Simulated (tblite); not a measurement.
# Geometry relaxation of C$_{4}$H$_{10}$O$_{2}$Si (part 1 of 2)

C$_{4}$H$_{10}$O$_{2}$Si, computed with GFN2-xTB geometry optimisation, gas phase (tblite 0.8.0).

It belongs to a series of runs on one base structure; here: H on C replaced by OC2H5.

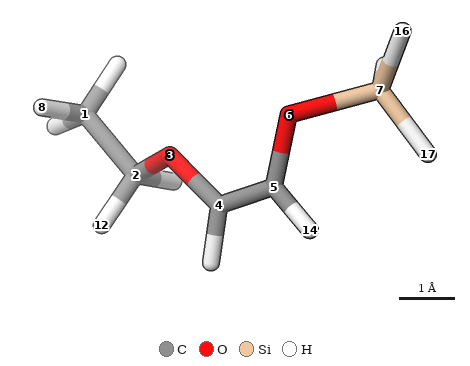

The input geometry (stick view, seen at a tilt; atoms are numbered from 1 in the order of the input).

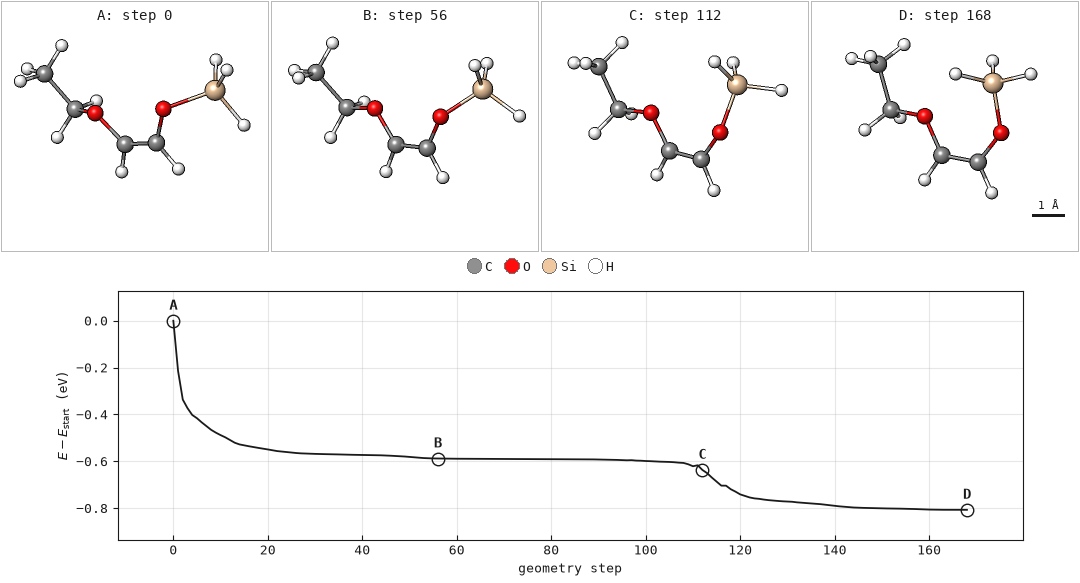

Frames of the relaxation (ball-and-stick view, seen at a tilt) above the curves, on which the letters mark them (steps are counted from 0).

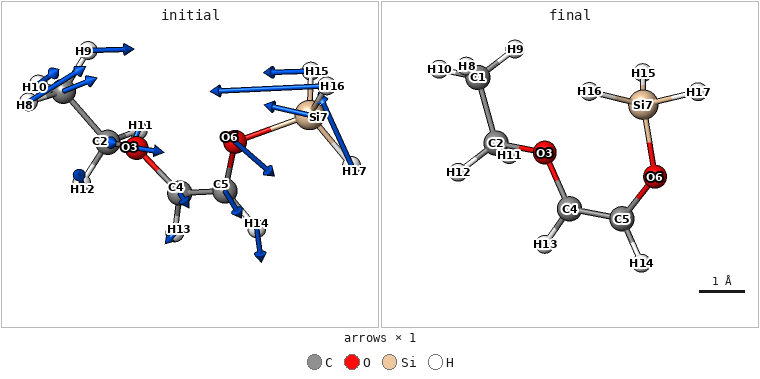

Before (left) and after (right) the relaxation, at one scale (ball-and-stick view, seen at a tilt). The blue arrows give the displacements, at true length. The energy falls by 0.807 eV in 168 geometry steps. The largest force component goes from 1.9 to 0.01 eV/Å. The atom that moves furthest after the best rigid fit is H16 (2.76 Å). Largest moves by element: H 2.76 Å, O 1.33 Å, Si 1.13 Å, C 0.89 Å. Among the contacts that change: O6–Si7 1.763 → 1.633 Å, C5–O6 1.403 → 1.343 Å, C1–H10 1.137 → 1.086 Å, C1–H8 1.115 → 1.086 Å. Among the angles that change: C5–O6–Si7 113.5° → 130.2°, O6–Si7–H17 109.9° → 96.6°, O6–Si7–H15 105.3° → 112.8°. (Atoms are counted from 1 in the order of the input.)

The input that produced these results follows, with the program's output.

Input file
```
{"job": {"kind": "relax", "xc": "GFN2-xTB", "basis": "xTB"}, "charge": 0, "multiplicity": 1}
C     -2.978700     0.588700     0.436500
C     -1.985900    -0.404100    -0.111600
O     -0.814800    -0.339400     0.698500
C      0.225800    -1.190000     0.335100
C      1.485500    -0.935900     0.598600
O      1.906100     0.242100     1.233300
Si     3.231000     1.053800     0.400800
H     -3.259600     0.310400     1.479300
H     -2.518300     1.582100     0.401100
H     -3.945100     0.591400    -0.163300
H     -1.822400    -0.119300    -1.162400
H     -2.482300    -1.403700    -0.091000
H     -0.018000    -2.130000    -0.149400
H      2.239000    -1.669400     0.275800
H      2.586800     1.933500    -0.590000
H      4.051900     1.850700     1.327200
H      4.091900     0.051000    -0.278800
```

The first line tells a small driver script what to run in tblite; the rest is the geometry in Å.

Command:
```bash
OMP_NUM_THREADS=1 python <driver script> task.json out
```

Log
```
step      E/eV     max force
  0    -640.13333    2.732
  1    -640.34728    1.930
  2    -640.46973    1.052
  3    -640.50635    0.581
  4    -640.53535    0.397
  5    -640.54925    0.385
  6    -640.56685    0.392
  7    -640.58310    0.371
  8    -640.59876    0.263
  9    -640.61082    0.247
 10    -640.62133    0.266
 11    -640.63078    0.302
 12    -640.64234    0.261
 13    -640.65380    0.222
 14    -640.66101    0.147
 15    -640.66510    0.155
 16    -640.66885    0.139
 17    -640.67250    0.142
 18    -640.67590    0.148
 19    -640.67907    0.128
 20    -640.68247    0.132
 21    -640.68623    0.152
 22    -640.68953    0.138
 23    -640.69175    0.107
 24    -640.69360    0.110
 25    -640.69568    0.115
 26    -640.69771    0.127
 27    -640.69918    0.086
 28    -640.70004    0.074
 29    -640.70070    0.069
 30    -640.70140    0.061
 31    -640.70205    0.065
 32    -640.70249    0.048
 33    -640.70281    0.038
 34    -640.70320    0.052
 35    -640.70377    0.078
 36    -640.70442    0.081
 37    -640.70496    0.060
 38    -640.70532    0.046
 39    -640.70565    0.050
 40    -640.70603    0.054
 41    -640.70642    0.053
 42    -640.70676    0.069
 43    -640.70709    0.070
 44    -640.70756    0.059
 45    -640.70828    0.070
 46    -640.70927    0.083
 47    -640.71037    0.100
 48    -640.71148    0.110
 49    -640.71270    0.084
 50    -640.71421    0.084
 51    -640.71606    0.103
 52    -640.71765    0.103
 53    -640.71925    0.107
 54    -640.72019    0.084
 55    -640.72085    0.049
 56    -640.72119    0.040
 57    -640.72158    0.032
 58    -640.72176    0.032
 59    -640.72194    0.027
 60    -640.72210    0.027
 61    -640.72227    0.026
 62    -640.72242    0.028
 63    -640.72253    0.024
 64    -640.72260    0.020
 65    -640.72265    0.019
 66    -640.72270    0.018
 67    -640.72275    0.015
 68    -640.72280    0.018
 69    -640.72289    0.023
 70    -640.72301    0.029
 71    -640.72317    0.034
 72    -640.72333    0.025
 73    -640.72348    0.027
 74    -640.72362    0.027
 75    -640.72375    0.027
 76    -640.72387    0.028
 77    -640.72397    0.019
 78    -640.72406    0.022
 79    -640.72413    0.018
 80    -640.72418    0.013
 81    -640.72423    0.016
 82    -640.72428    0.018
 83    -640.72435    0.026
 84    -640.72442    0.031
 85    -640.72450    0.025
 86    -640.72456    0.023
 87    -640.72464    0.025
 88    -640.72476    0.037
 89    -640.72500    0.060
 90    -640.72538    0.073
 91    -640.72585    0.060
 92    -640.72629    0.050
 93    -640.72671    0.048
 94    -640.72721    0.075
 95    -640.72792    0.091
 96    -640.72878    0.103
 97    -640.72824    0.156
 98    -640.73005    0.055
 99    -640.73055    0.049
100    -640.73187    0.146
101    -640.73254    0.088
102    -640.73377    0.048
103    -640.73462    0.123
104    -640.73508    0.096
105    -640.73583    0.107
106    -640.73701    0.165
107    -640.73884    0.123
108    -640.74005    0.477
109    -640.74575    0.134
110    -640.75410    0.168
111    -640.75001    0.790
112    -640.76998    0.287
113    -640.78372    0.152
114    -640.80251    0.495
115    -640.81959    0.324
116    -640.83689    0.397
117    -640.83705    0.624
118    -640.85217    0.425
119    -640.86252    0.326
120    -640.87424    0.221
121    -640.88071    0.177
122    -640.88735    0.201
123    -640.89132    0.113
124    -640.89325    0.136
125    -640.89637    0.118
126    -640.89880    0.124
127    -640.90068    0.145
128    -640.90231    0.113
129    -640.90377    0.140
130    -640.90460    0.102
131    -640.90577    0.102
132    -640.90818    0.100
133    -640.90987    0.087
134    -640.91162    0.084
135    -640.91291    0.082
136    -640.91432    0.101
137    -640.91595    0.113
138    -640.91829    0.121
139    -640.92085    0.096
140    -640.92330    0.116
141    -640.92528    0.126
142    -640.92699    0.145
143    -640.92849    0.124
144    -640.93025    0.070
145    -640.93111    0.057
146    -640.93177    0.055
147    -640.93231    0.054
148    -640.93300    0.057
149    -640.93364    0.063
150    -640.93403    0.051
151    -640.93427    0.028
152    -640.93449    0.027
153    -640.93487    0.044
154    -640.93522    0.050
155    -640.93568    0.044
156    -640.93616    0.062
157    -640.93679    0.071
158    -640.93762    0.065
159    -640.93848    0.067
160    -640.93908    0.059
161    -640.93947    0.040
162    -640.93980    0.035
163    -640.93994    0.025
164    -640.94002    0.022
165    -640.94010    0.017
166    -640.94013    0.012
167    -640.94015    0.010
168    -640.94016    0.010
```

Trajectory as extended XYZ (Å, eV, eV/Å), 13 of the 169 frames kept, from step=0 to step=168
```
17
Properties=species:S:1:pos:R:3:forces:R:3 step=0 energy=-640.13333
C    -2.9787    0.5887    0.4365   -1.3750   0.3180   0.3960
C    -1.9859   -0.4041   -0.1116   -0.4120  -0.3880   0.0430
O    -0.8148   -0.3394    0.6985    0.2460  -0.7570  -0.8640
C     0.2258   -1.1900    0.3351   -1.5420   0.3630   0.0680
C     1.4855   -0.9359    0.5986    1.1540   0.9810   0.6260
O     1.9061    0.2421    1.2333    1.8770  -0.4330  -1.9380
Si    3.2310    1.0538    0.4008   -1.2750  -0.5200   0.7180
H    -3.2596    0.3104    1.4793    0.3350   0.4190  -0.7090
H    -2.5183    1.5821    0.4011   -0.3550  -0.2160   0.2170
H    -3.9451    0.5914   -0.1633    1.2780   0.0040   0.5760
H    -1.8224   -0.1193   -1.1624    0.4980  -0.2630   0.0830
H    -2.4823   -1.4037   -0.0910    0.6450   0.1730  -0.0020
H    -0.0180   -2.1300   -0.1494   -0.2570   0.1130   0.0270
H     2.2390   -1.6694    0.2758   -0.2240   0.5280   0.3820
H     2.5868    1.9335   -0.5900    0.0940  -0.1810   0.1070
H     4.0519    1.8507    1.3272   -0.3890  -0.3230   0.0480
H     4.0919    0.0510   -0.2788   -0.2950   0.1830   0.2220
17
Properties=species:S:1:pos:R:3:forces:R:3 step=14 energy=-640.66101
C    -2.9893    0.5884    0.4417   -0.0770   0.0340   0.0600
C    -1.9630   -0.3856   -0.1023   -0.0240  -0.0510  -0.0300
O    -0.7769   -0.2394    0.6526   -0.0080   0.0690  -0.0370
C     0.1973   -1.1401    0.3556   -0.0980   0.0140  -0.0140
C     1.4904   -0.9412    0.5663   -0.0640  -0.0450  -0.0720
O     2.0329    0.1975    1.0548    0.0270  -0.1260   0.0160
Si    3.2110    1.0622    0.3444   -0.0560  -0.0100   0.0870
H    -3.2345    0.3214    1.4653    0.0040   0.0440   0.0530
H    -2.5611    1.5853    0.4328   -0.0500   0.0740   0.0200
H    -3.9026    0.5789   -0.1495    0.1080  -0.0420  -0.0370
H    -1.7544   -0.1825   -1.1597    0.0090   0.0960  -0.1110
H    -2.3311   -1.4176   -0.0362   -0.0260  -0.1040   0.0720
H    -0.1302   -2.0789   -0.0711   -0.0380  -0.1340   0.0350
H     2.1823   -1.7320    0.3140    0.0930  -0.0250   0.0240
H     2.6240    1.9519   -0.6551    0.0420   0.0610  -0.0350
H     3.7759    1.7116    1.5122    0.0420   0.0910  -0.0040
H     4.1225    0.1323   -0.3263    0.1150   0.0550  -0.0270
17
Properties=species:S:1:pos:R:3:forces:R:3 step=28 energy=-640.70004
C    -2.9932    0.6032    0.4572   -0.0210  -0.0150  -0.0150
C    -1.9609   -0.3613   -0.1054   -0.0010  -0.0120  -0.0050
O    -0.7334   -0.1940    0.5770   -0.0020  -0.0260  -0.0140
C     0.1854   -1.1726    0.3461   -0.0110  -0.0100  -0.0160
C     1.4935   -1.0247    0.5238   -0.0070   0.0470  -0.0230
O     2.0757    0.1125    0.9632    0.0290   0.0120   0.0460
Si    3.2218    1.0771    0.3467    0.0240  -0.0040  -0.0230
H    -3.2436    0.3473    1.4834    0.0740   0.0070   0.0020
H    -2.6093    1.6195    0.4328    0.0210  -0.0340   0.0010
H    -3.8953    0.5485   -0.1458   -0.0270   0.0230  -0.0020
H    -1.8115   -0.1676   -1.1789   -0.0010   0.0210   0.0080
H    -2.3111   -1.3993    0.0016   -0.0030   0.0100   0.0180
H    -0.1978   -2.1318    0.0170   -0.0230  -0.0220  -0.0110
H     2.1627   -1.8545    0.3313   -0.0310   0.0110   0.0260
H     2.6627    1.9909   -0.6524   -0.0130  -0.0200   0.0090
H     3.6893    1.7497    1.5503   -0.0310  -0.0210  -0.0230
H     4.2580    0.2692   -0.3082    0.0250   0.0320   0.0220
17
Properties=species:S:1:pos:R:3:forces:R:3 step=42 energy=-640.70676
C    -2.9820    0.6071    0.4638    0.0170  -0.0010  -0.0080
C    -1.9718   -0.3646   -0.1249    0.0120   0.0080   0.0070
O    -0.7353   -0.1889    0.5386    0.0100   0.0030   0.0150
C     0.1783   -1.1767    0.3376    0.0180   0.0130  -0.0650
C     1.4877   -1.0369    0.5204    0.0030  -0.0180   0.0010
O     2.0964    0.0880    0.9567   -0.0110  -0.0190  -0.0020
Si    3.2237    1.0795    0.3477   -0.0350  -0.0030   0.0010
H    -3.1772    0.3629    1.5046    0.0160   0.0050  -0.0070
H    -2.5858    1.6173    0.4140   -0.0100   0.0040  -0.0040
H    -3.9116    0.5573   -0.0961   -0.0040   0.0010   0.0080
H    -1.8391   -0.1729   -1.2007   -0.0180   0.0140   0.0060
H    -2.3220   -1.4009   -0.0071    0.0090   0.0020   0.0180
H    -0.2122   -2.1363    0.0146    0.0230  -0.0020   0.0080
H     2.1380   -1.8866    0.3533    0.0090   0.0040   0.0080
H     2.6450    1.9590   -0.6691   -0.0100   0.0030  -0.0050
H     3.6345    1.7645    1.5624   -0.0190   0.0190   0.0060
H     4.3265    0.3401   -0.2764   -0.0100  -0.0320   0.0140
```

Run time: the GFN2-xTB geometry optimisation behind this (17 atoms in its input) needed 0.84 s on one thread of Arm Neoverse V2, with a peak memory of 0.17 GiB. The host was shared with other jobs, which can slow a run.
